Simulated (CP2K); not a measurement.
**IPEA1-xTB run of GeCl2F (SMILES [F][Ge]([Cl])[Cl])**

What is the vertical ionisation energy of GeCl2F at IPEA1-xTB? 

The calculation is run with CP2K 2026.2.

**1. Starting point**

GeCl2F: 4 atoms, total charge 0, spin state doublet. SMILES: `[F][Ge]([Cl])[Cl]`. Geometry: a GFN2-xTB relaxation, a rough one for these elements and not checked as a minimum.

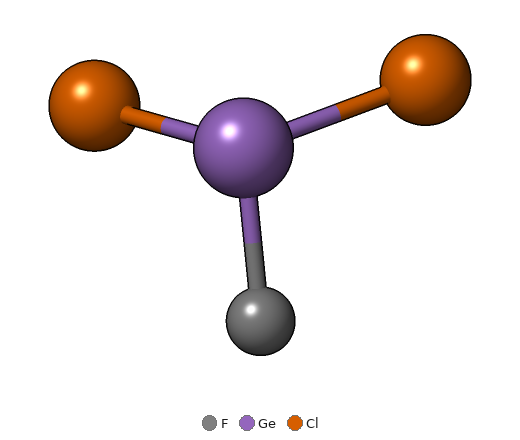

The structure, seen from a chosen angle (fluorine grey, germanium purple, chlorine orange).

**2. The energy at IPEA1-xTB**

molecule.xyz reads:

```xyz
4

F     -1.068920    -1.109970    -0.734830
Ge    -0.136240    -0.223600     0.585060
Cl    -0.723280     1.848960     0.217880
Cl     1.928430    -0.515390    -0.068110
```

qs.inp reads:

```
&GLOBAL
   PROJECT qs
   RUN_TYPE ENERGY
   PRINT_LEVEL MEDIUM
&END GLOBAL

&FORCE_EVAL
   METHOD Quickstep
   &DFT
      CHARGE 0
      MULTIPLICITY 2
      SPIN_POLARIZED T
      &QS
         METHOD XTB
         EPS_DEFAULT 1.0E-10
         &XTB
            GFN_TYPE TBLITE
            &TBLITE
               METHOD IPEA1
            &END TBLITE
            CHECK_ATOMIC_CHARGES F
         &END XTB
      &END QS
      &POISSON
         PERIODIC NONE
         POISSON_SOLVER ANALYTIC
      &END POISSON
      &SCF
         SCF_GUESS ATOMIC
         EPS_SCF 1.0E-07
         MAX_SCF 150
         ADDED_MOS 4
         &DIAGONALIZATION
            ALGORITHM STANDARD
         &END DIAGONALIZATION
         &MIXING
            METHOD DIRECT_P_MIXING
            ALPHA 0.4
         &END MIXING
      &END SCF
      &PRINT
         &MOMENTS
            PERIODIC F
            REFERENCE COM
            MAX_MOMENT 1
         &END MOMENTS
         &MO ON
            ENERGIES T
            OCCUPATION_NUMBERS T
            NDIGITS 6
            &EACH
               QS_SCF 0
            &END EACH
            ADD_LAST NUMERIC
         &END MO
         &HIRSHFELD OFF
         &END HIRSHFELD
      &END PRINT
   &END DFT
   &SUBSYS
      &CELL
         ABC [angstrom] 11 11 9.3
         PERIODIC NONE
      &END CELL
      &TOPOLOGY
         COORD_FILE_NAME molecule.xyz
         COORD_FILE_FORMAT XYZ
         &CENTER_COORDINATES
         &END CENTER_COORDINATES
      &END TOPOLOGY
   &END SUBSYS
&END FORCE_EVAL
```

Command:

```bash
OMP_NUM_THREADS=1 cp2k.psmp -i qs.inp -o qs.out
```

Output:

```text
CP2K| version string:                                       CP2K version 2026.2
[...]
 GLOBAL| Method name                                                        CP2K
[...]
 GLOBAL| Run type                                                         ENERGY
[...]
                             - Atoms:                                          4
[...]
                             - Spherical basis functions:                     32
[...]
 Number of electrons:                                                         13
[...]
  *** SCF run converged in    14 steps ***
[...]
  Fermi energy:                                                -0.44157102890253
[...]
 TB_DIPOLE| Moment [Debye]          1.19336339       1.16800088       1.40573194
 TB_DIPOLE| Derivative [a.u.]       0.00000000       0.00000000       0.00000000
[...]
 ENERGY| Total FORCE_EVAL ( QS ) energy [hartree]            -16.459605707006055
[...]
```

Wall time 1.3 s (1 thread of AMD EPYC 7R43 (Zen 3), shared host); peak memory 0.19 GiB.

**3. The singlet cation at the same level**

molecule.xyz is that of step 2.

gas.inp reads:

```
&FORCE_EVAL
   METHOD QS
   &DFT
      CHARGE 1
      &QS
         METHOD XTB
         EPS_DEFAULT 1.0E-10
         &XTB
            GFN_TYPE TBLITE
            &TBLITE
               METHOD IPEA1
            &END TBLITE
            CHECK_ATOMIC_CHARGES F
         &END XTB
      &END QS
      ! no periodic images
      &POISSON
         PERIODIC NONE
         POISSON_SOLVER ANALYTIC
      &END POISSON
      ! self-consistent field
      &SCF
         SCF_GUESS ATOMIC
         EPS_SCF 1.0E-07
         MAX_SCF 150
         ADDED_MOS 2
         &DIAGONALIZATION
            ALGORITHM STANDARD
         &END DIAGONALIZATION
         &MIXING
            METHOD DIRECT_P_MIXING
            ALPHA 0.4
         &END MIXING
      &END SCF
      &PRINT
         &MOMENTS
            PERIODIC F
            REFERENCE COM
            MAX_MOMENT 1
         &END MOMENTS
         &MO ON
            ENERGIES T
            OCCUPATION_NUMBERS T
            NDIGITS 6
            &EACH
               QS_SCF 0
            &END EACH
            ADD_LAST NUMERIC
         &END MO
         &HIRSHFELD OFF
         &END HIRSHFELD
      &END PRINT
   &END DFT
   &SUBSYS
      ! vacuum box
      &CELL
         ABC 11 11 9.3
         PERIODIC NONE
      &END CELL
      &TOPOLOGY
         COORD_FILE_NAME molecule.xyz
         COORD_FILE_FORMAT XYZ
         &CENTER_COORDINATES
         &END CENTER_COORDINATES
      &END TOPOLOGY
   &END SUBSYS
&END FORCE_EVAL

&GLOBAL
   PROJECT gas
   RUN_TYPE ENERGY
   PRINT_LEVEL MEDIUM
&END GLOBAL
```

Command:

```bash
OMP_NUM_THREADS=1 cp2k.psmp -i gas.inp > gas.out 2>&1
```

Output:

```text
CP2K| version string:                                       CP2K version 2026.2
[...]
 GLOBAL| Method name                                                        CP2K
[...]
 GLOBAL| Run type                                                         ENERGY
[...]
                             - Atoms:                                          4
[...]
                             - Spherical basis functions:                     32
[...]
 Number of electrons:                                                         24
[...]
  *** SCF run converged in    17 steps ***
[...]
  Fermi energy:                                                -0.68829449763766
[...]
 TB_DIPOLE| Moment [Debye]          1.47043597       1.57807946       0.58630081
 TB_DIPOLE| Derivative [a.u.]       0.00000000       0.00000000       0.00000000
[...]
 ENERGY| Total FORCE_EVAL ( QS ) energy [hartree]            -15.907980074844470
[...]
```

It took 1.3 s on 1 thread of AMD EPYC 7R43 (Zen 3), shared host; peak memory 0.19 GiB.

**4. Summary of results**

Level: IPEA1-xTB.

| quantity | value |
| --- | --- |
| doublet GeCl2F: total energy | -16.45961 Eh |
| doublet GeCl2F: dipole moment (from atomic charges alone) | 2.18 D |
| doublet GeCl2F: HOMO energy (highest over α and β) | -12.16 eV |
| doublet GeCl2F: LUMO energy (lowest over α and β) | -11.87 eV |
| singlet cation: total energy | -15.90798 Eh |
| singlet cation: HOMO energy | -19.48 eV |
| singlet cation: LUMO energy | -17.98 eV |
| singlet cation: HOMO–LUMO gap | 1.50 eV |
| vertical ionisation energy (to the singlet cation) | 15.010 eV |

Removing an electron at fixed nuclei costs 15.01 eV (346 kcal/mol). Only the singlet of the ionised species was computed; a triplet could lie lower. No empirical shift is applied, and without it xTB methods put this difference several eV too high. The dipole (doublet GeCl2F) comes from point charges on the atoms alone, without atomic dipoles, so it is partial.
